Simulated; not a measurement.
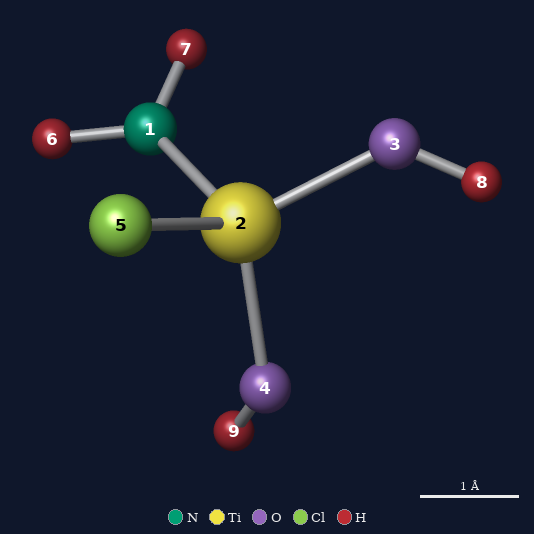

Orthographic view with a scale bar. Charge 0, singlet. The computed structure is the end point of a PBE-D4/def2-SVP optimisation. No frequency run is at hand to confirm it as a minimum.

Give an XYZ file in the frame of the picture: x to the right, y up, z towards the viewer, origin at the mean of the atomic positions.

```xyz
9
ClH4NO2Ti
N   -0.88   0.85  -0.84
Ti   0.04  -0.11   0.47
O    1.62   0.70   0.68
O    0.30  -1.80  -0.08
Cl  -1.19  -0.14   2.34
H   -1.88   0.75  -1.03
H   -0.51   1.67  -1.34
H    2.52   0.31   0.67
H   -0.02  -2.24  -0.88
```

A run of the calculation behind this (9 atoms in its input) took 30 s on 2 threads of AMD EPYC 7R13. The host was shared with other jobs. The program was a development build.
